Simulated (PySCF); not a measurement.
# C₃H₉NOSi (SMILES C=CCO[SiH2]N): what the fields show

```xyz
15

C     2.5094    0.0852   -1.0250
C     1.9340    0.6488    0.0351
C     0.5862    0.2758    0.5641
O     0.0082   -0.7615   -0.1717
Si   -1.6393   -1.0359   -0.2448
N    -2.5724    0.3294   -0.7078
H     3.4982    0.3974   -1.3692
H     1.9964   -0.7108   -1.5707
H     2.4463    1.4442    0.5901
H    -0.0596    1.1792    0.5543
H     0.6865   -0.0130    1.6311
H    -2.1541   -1.4320    1.1008
H    -1.7526   -2.1268   -1.2462
H    -2.4983    0.7625   -1.6202
H    -3.0099    0.9395   -0.0296
```

Geometry: PBE0-D3(BJ)/def2-SVP.

Computed with PBE0/def2-SVPD, SCF density, gas phase in PySCF 2.14.0.

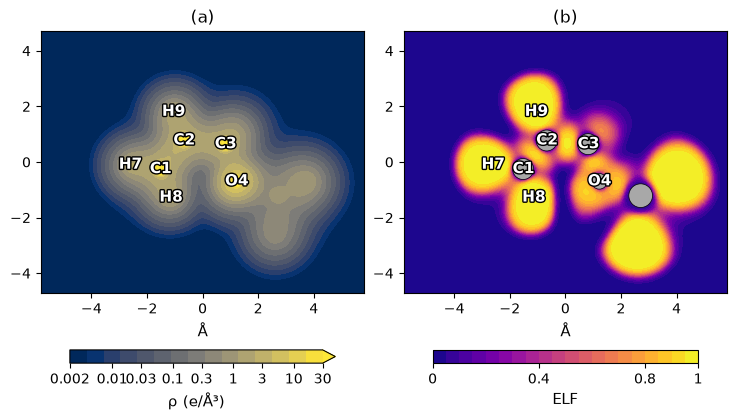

Figure 1. (a) electron density; (b) ELF on the plane of atoms C2, C3 and O4. Grey discs cover the atomic cores in the ELF map.

What do the fields say about this system?

The plane passes through C, O and H nuclei. C–C (1.33 Å): the density is about 2.3 e/Å³ at the midpoint; the ELF peaks at about 0.90 between the atoms (a short, multiple covalent bond). C–O (1.40 Å): ρ is about 2.1 e/Å³ halfway, with its minimum of 1.8 e/Å³ about 0.5 Å from C; the ELF peaks at about 0.90 between the atoms (a shared but strongly polarised pair). C–C (1.50 Å): ρ at the midpoint is about 1.8 e/Å³; the ELF peaks at about 0.95 between the atoms (a shared electron pair). C–H (1.09 Å): ρ at the midpoint is about 1.9 e/Å³; the ELF climbs to about 1 towards the hydrogen, as it does in any bond to H; a covalent bond by its length. The ELF also peaks beside O4, away from the bonds: lone-pair regions.

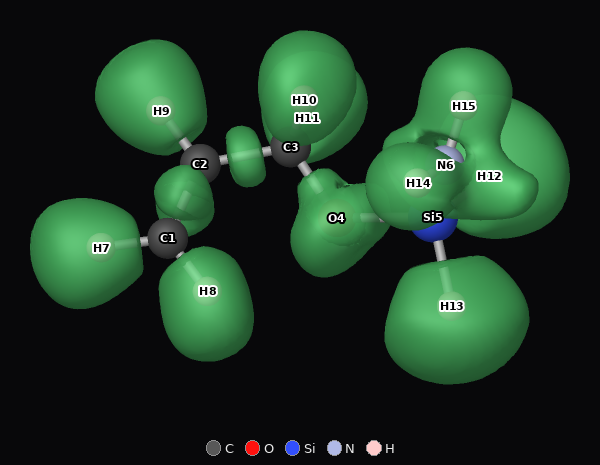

Figure 2. Isosurface of the ELF at 0.75 (green), seen at a tilt. Core shells and regions of very low density are left out.

What do the ELF domains correspond to?

The surface consists of two regions between bonded C–C atoms (shared pairs), seven regions around hydrogen nuclei, one region on O in which the atom's valence shell and bonds are merged and one joined region spread over several atoms (H, N), in which their bonds and any lone pairs are merged.

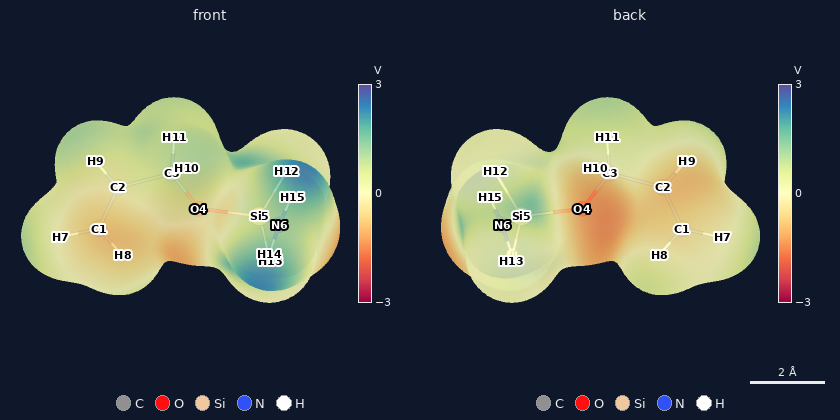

Figure 3. The electrostatic potential painted on the density surface at 0.004 e/bohr³, seen from the front and from behind; red is negative and blue positive.

Describe the electrostatic potential map.

The most negative region (about −1.5 V) lies over O4, the most positive (about +2.4 V) over H14 and H15. O4 is a likely acceptor of a hydrogen bond.

How polar is the molecule by this calculation?

Its dipole moment is 2.12 D.

The TDDFT PBE0/def2-SVPD run behind this (15 atoms in its input) needed 2.4 min on one thread of Arm Neoverse V1, with a peak memory of 0.91 GiB. The host was shared, so the time is rough.
